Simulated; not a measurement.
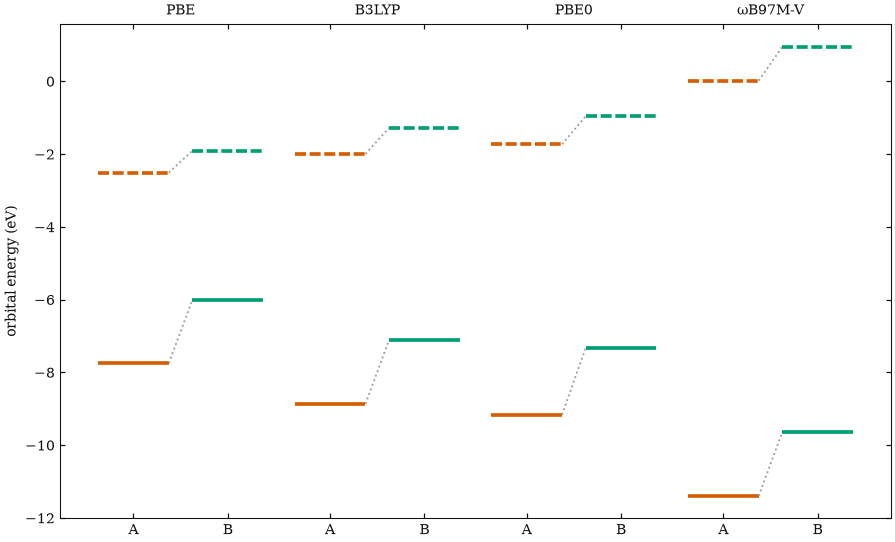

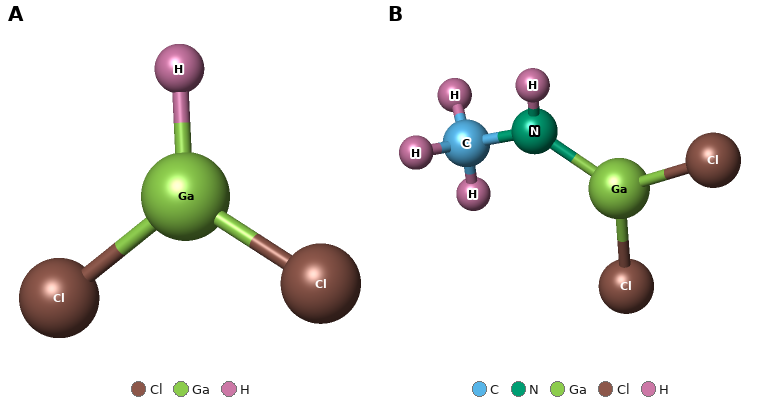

One change: A, GaHCl₂ (SMILES [Cl][GaH][Cl]), becomes B, CH₄Cl₂GaN (SMILES C[NH][Ga]([Cl])[Cl]). H on Ga is replaced by CH₄N (bound through N). HOMO (solid) and LUMO (dashed) computed in def2-TZVPP at PBE0-D4/def2-TZVP geometries, both minima by their frequencies, gas phase. Empty levels above zero depend strongly on the basis.

### What does the change do to HOMO and LUMO?

PBE: the HOMO rises by 1.75 eV, the LUMO rises by 0.60 eV, and the separation goes from 5.24 to 4.09 eV. B3LYP: the HOMO rises by 1.76 eV, the LUMO rises by 0.72 eV, and the separation goes from 6.87 to 5.83 eV. PBE0: the HOMO rises by 1.84 eV, the LUMO rises by 0.78 eV, and the separation goes from 7.43 to 6.37 eV. ωB97M-V: the HOMO rises by 1.75 eV, the LUMO rises by 0.93 eV, and the separation goes from 11.41 to 10.59 eV.

### Do the functionals agree on the effect?

They agree on the direction for both levels; the HOMO shift lies between 1.75 and 1.84 eV and the LUMO shift between 0.60 and 0.93 eV, while the separations themselves differ by up to 6.5 eV between functionals.

Note: one conformer of each flexible molecule.
